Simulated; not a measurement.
# Bands of antimonene bilayer along high-symmetry lines in an electric field

Antimonene bilayer; a = 3.996 Å in the plane. Computed with PBEsol (a plane-wave cutoff of 420 eV and 12 × 12 × 1 k-points). The field stands at right angles to the layer. Each panel has its zero at its own valence-band top.

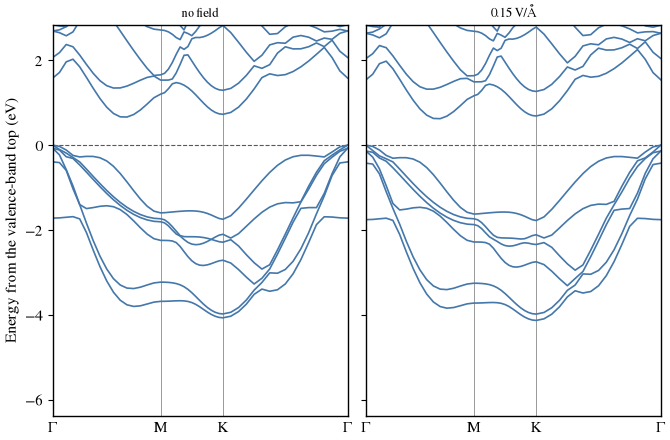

| field | gap on the path (eV) | smallest vertical gap (eV) | valence top | conduction bottom |
| --- | --- | --- | --- | --- |
| no field | 0.66 | 1.25 | Γ | between M and Γ (about 31 % of the way from M) |
| 0.15 V/Å | 0.62 | 1.24 | Γ | between M and Γ (about 31 % of the way from M) |

The gap on this path is largest with no field, 0.66 eV, and smallest with 0.15 V/Å, 0.62 eV. Spin–orbit coupling is left out.

Run times and hardware (PBEsol-D3(BJ), Sb, 4 atoms, k-mesh 12×12×1, cutoff 420 eV), all on 4 threads of Arm Neoverse V2, shared host:

| run | wall time |
| --- | --- |
| SCF, bands and DOS | 17 s |
| SCF and bands | 11 s |
